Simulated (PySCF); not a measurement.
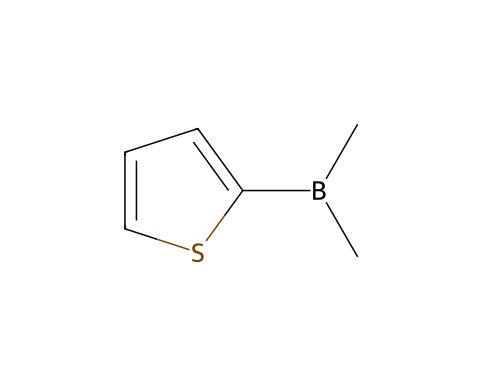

2D structure.

Give its SMILES.

Answer. CB(C)c1cccs1

What is the molecular formula?

Answer. C6H9BS.

More results for the same structure follow; atom numbers are the same in all pictures, views and colours differ. Computed geometry: GFN2-xTB optimisation. No frequency run is at hand to confirm it as a minimum.

**Shape**

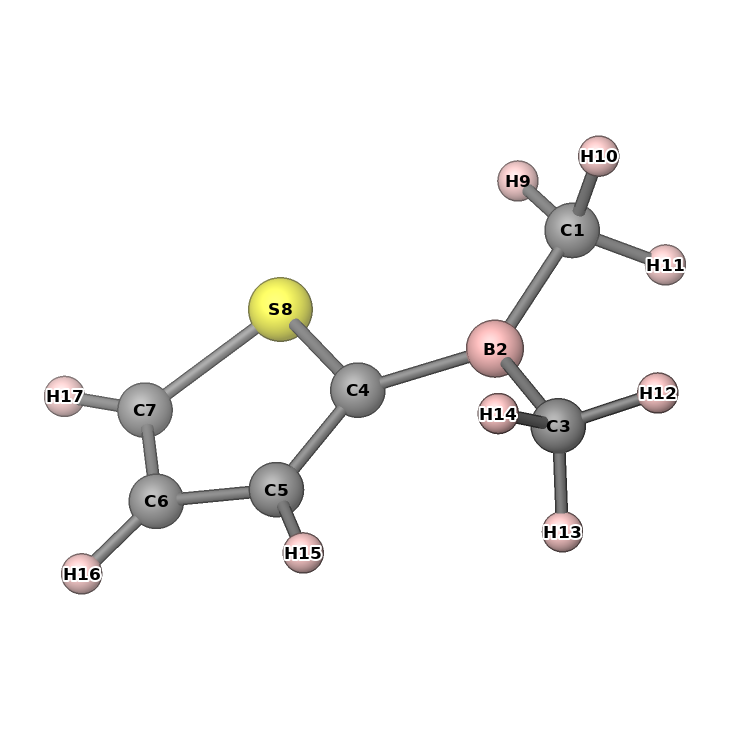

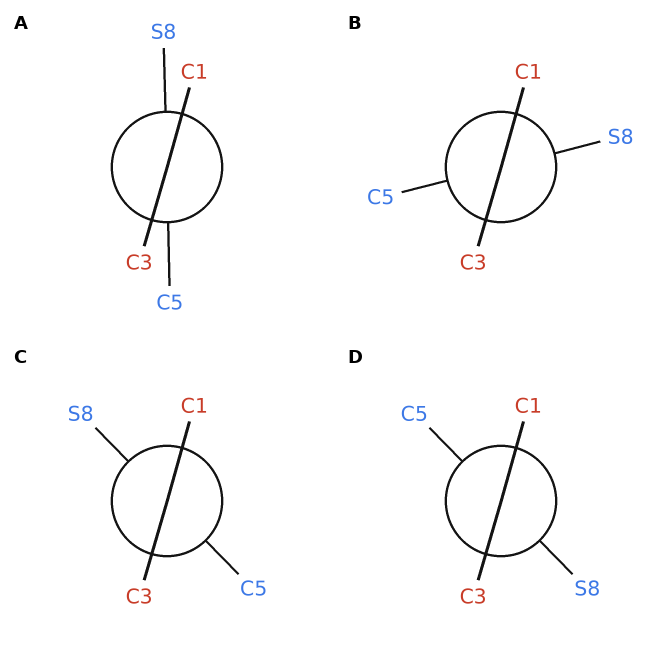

Atoms fade into the background with distance from the viewer. Bonds that would overlap in a projection are set slightly apart. No frequency run is at hand to confirm it as a minimum.

Which Newman projection shows the view along B2–C4, with B2 in front?

Answer. A. The torsion angle C1–B2–C4–S8 is 0°, synperiplanar (eclipsed).

**Dipole moment**

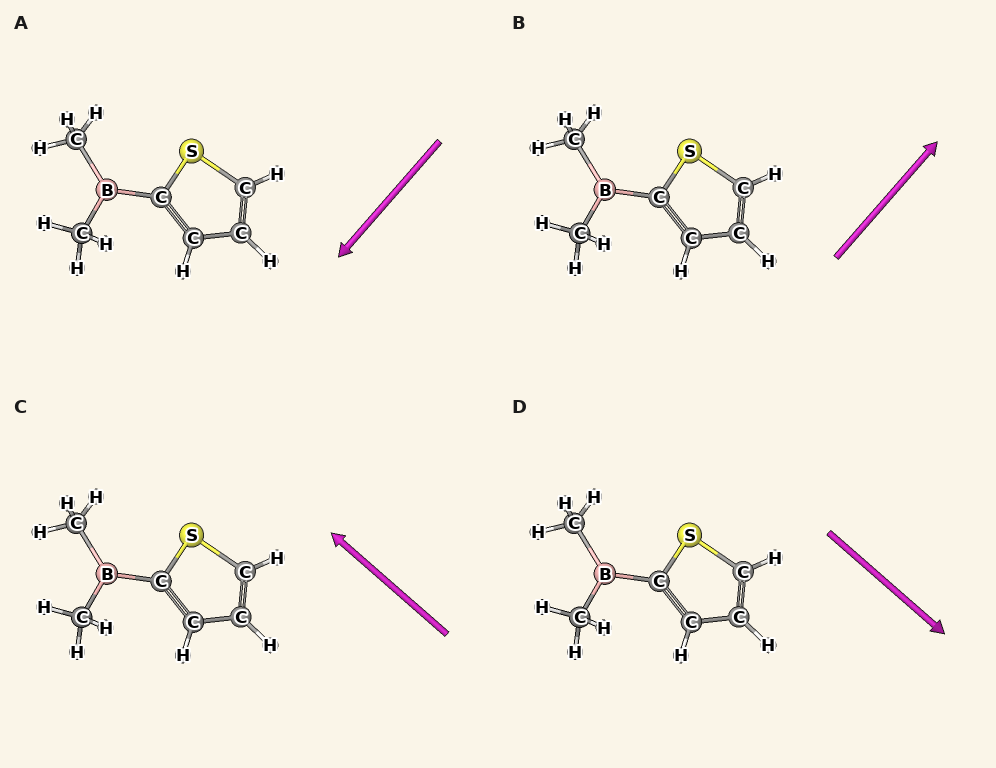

The same molecule four times, each with an arrow. No frequency run is at hand to confirm it as a minimum. Level of theory: PBE0/pcSseg-1, gas phase (PySCF 2.14.0).

Which arrow points along the dipole moment, from the negative to the positive end?

Answer. D. The dipole moment is 1.03 D.

**Bond orders**

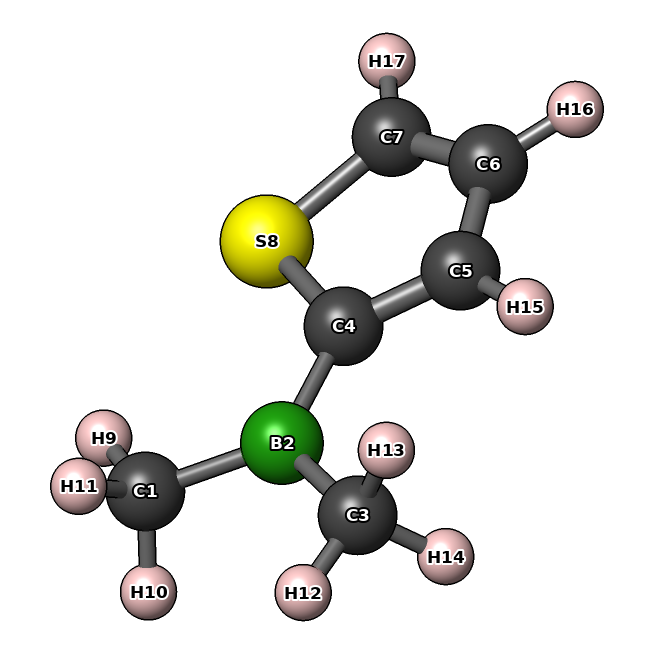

The thickness of each stick grows with its Mayer bond order. No frequency run is at hand to confirm it as a minimum. Level of theory: PBE0/pcSseg-1 (PySCF 2.14.0).

Which bond between heavy atoms has the lowest Mayer bond order?

Answer. B2–C4, 0.92, at 1.536 Å.

List the Mayer bond orders of C1–B2, B2–C3, B2–C4, C4–C5, C4–S8, C5–C6, C6–C7, C7–S8 (bonds between heavy atoms, one of each equivalent set).

```json
{"bond": "C1–B2", "Mayer order": "1.03", "length (Å)": "1.577"}
{"bond": "B2–C3", "Mayer order": "1.04", "length (Å)": "1.582"}
{"bond": "B2–C4", "Mayer order": "0.92", "length (Å)": "1.536"}
{"bond": "C4–C5", "Mayer order": "1.54", "length (Å)": "1.376"}
{"bond": "C4–S8", "Mayer order": "1.15", "length (Å)": "1.750"}
{"bond": "C5–C6", "Mayer order": "1.32", "length (Å)": "1.404"}
{"bond": "C6–C7", "Mayer order": "1.52", "length (Å)": "1.362"}
{"bond": "C7–S8", "Mayer order": "1.23", "length (Å)": "1.709"}
```

**Charges**

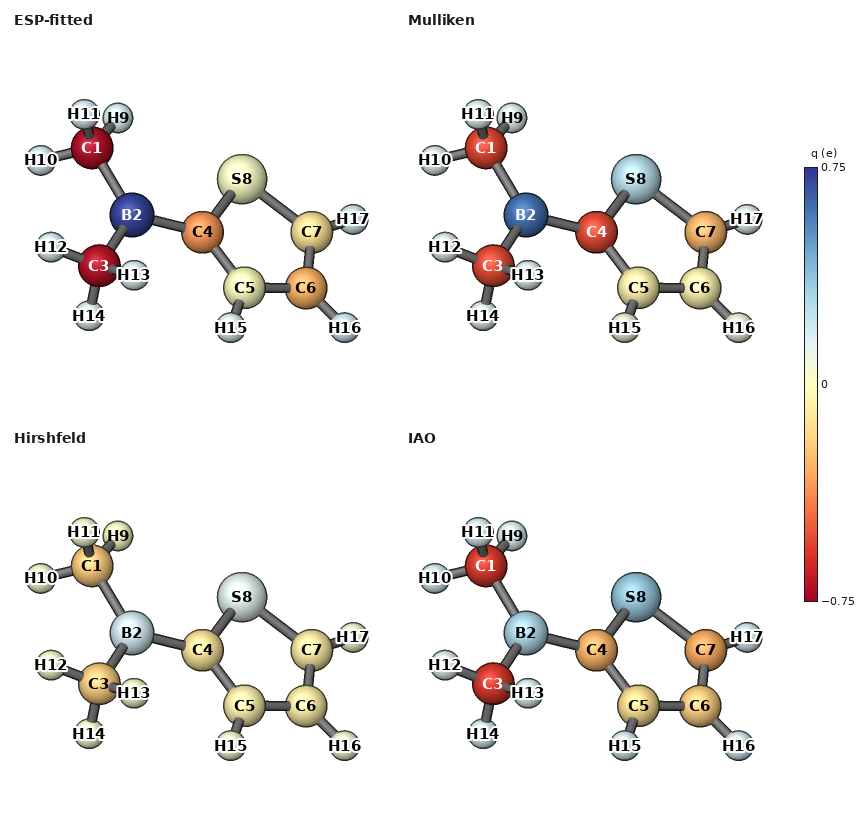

Atomic charges of one calculation by 4 schemes, on one colour scale. No frequency run is at hand to confirm it as a minimum. Level of theory: PBE0/pcSseg-1 (PySCF 2.14.0).

On which atom do the schemes disagree most?

Answer. On B2 (from 0.17 to 0.71 e).

List the charges (e), one line for each set of equivalent atoms.

| atom | ESP-fitted | Mulliken | Hirshfeld | IAO |
| --- | --- | --- | --- | --- |
| C1 | −0.70 | −0.54 | −0.20 | −0.57 |
| B2 | 0.71 | 0.61 | 0.17 | 0.28 |
| C3 | −0.69 | −0.53 | −0.20 | −0.57 |
| C4 | −0.35 | −0.53 | −0.11 | −0.27 |
| C5 | 0.00 | −0.05 | −0.05 | −0.14 |
| C6 | −0.28 | −0.04 | −0.07 | −0.19 |
| C7 | −0.12 | −0.26 | −0.07 | −0.30 |
| S8 | 0.02 | 0.25 | 0.12 | 0.35 |
| H9 | 0.15 | 0.12 | 0.02 | 0.14 |
| H10 | 0.16 | 0.13 | 0.05 | 0.16 |
| H11 | 0.16 | 0.14 | 0.05 | 0.16 |
| H12 | 0.15 | 0.12 | 0.04 | 0.14 |
| H13 | 0.14 | 0.13 | 0.04 | 0.16 |
| H14 | 0.15 | 0.13 | 0.04 | 0.16 |
| H15 | 0.13 | 0.09 | 0.06 | 0.16 |
| H16 | 0.18 | 0.09 | 0.06 | 0.16 |
| H17 | 0.18 | 0.13 | 0.06 | 0.18 |

Mulliken values depend strongly on the basis set and can even reverse the polarity of a bond. The geometry is semi-empirical. Around B such bond lengths and angles can be off by a tenth of an ångström or more and by several degrees, and values that hang on the shape move with them.

The PBE0/pcSseg-1 NMR shielding run behind this (17 atoms in its input) needed 22 s (wall time) on one thread (processor not recorded).
